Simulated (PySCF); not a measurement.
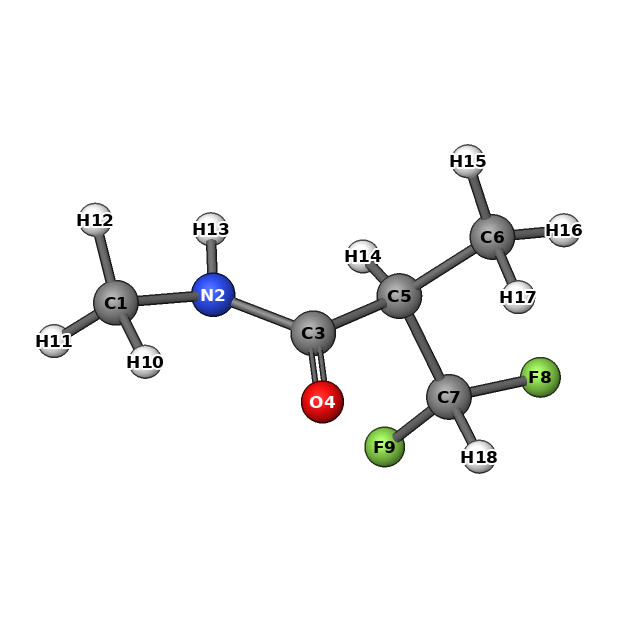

The questions are on isotropic NMR shieldings of the H atoms. Geometry: a frame of a GFN2-xTB molecular-dynamics simulation, not a minimum. Level of theory: GIAO PBE0/pcSseg-1 NMR shielding, non-relativistic, gas phase (PySCF 2.14.0).

Give the isotropic NMR shieldings of the H atoms atom by atom.

```
atom  σ (ppm)
 H10    25.88
 H11    29.12
 H12    29.17
 H13    27.67
 H14    30.07
 H15    31.00
 H16    30.17
 H17    29.52
 H18    24.85
```

Run time: the PBE0/pcSseg-1 NMR shielding run behind this (18 atoms in its input) needed 79 s of wall time on one thread (processor not recorded).
